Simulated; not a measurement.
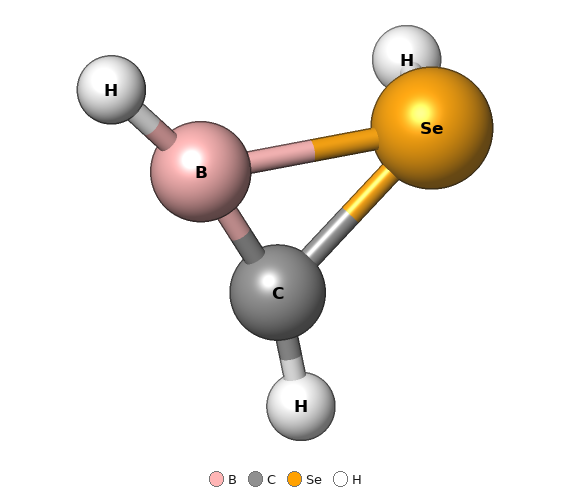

The picture shows a molecular structure as a ball-and-stick model. Every bond is drawn as one stick, whatever its order.

The geometry was computed by an optimisation with PBE0-D4/def2-TZVP. No frequency run is at hand to confirm it as a minimum.

Which formula does it have?

CH3BSe, 6 atoms: 1 carbon, 3 hydrogen, 1 boron and 1 selenium.

Count the bonded pairs by element.

1 C–B, 1 C–Se, 1 B–H, 1 C–H, 1 B–Se, 1 Se–H. Sticks follow a distance rule.

How many atoms are distinct by symmetry?

6: 1 B, 1 C, 1 Se, 1 H, 1 H, 1 H.

What is the point group of this geometry?

C1.

Cost: the PBE0-D4/def2-TZVP run behind this (6 atoms in its input) took 19 s of wall time on 2 threads of Arm Neoverse V2. The host was shared, so the time is rough. The program was a development build.
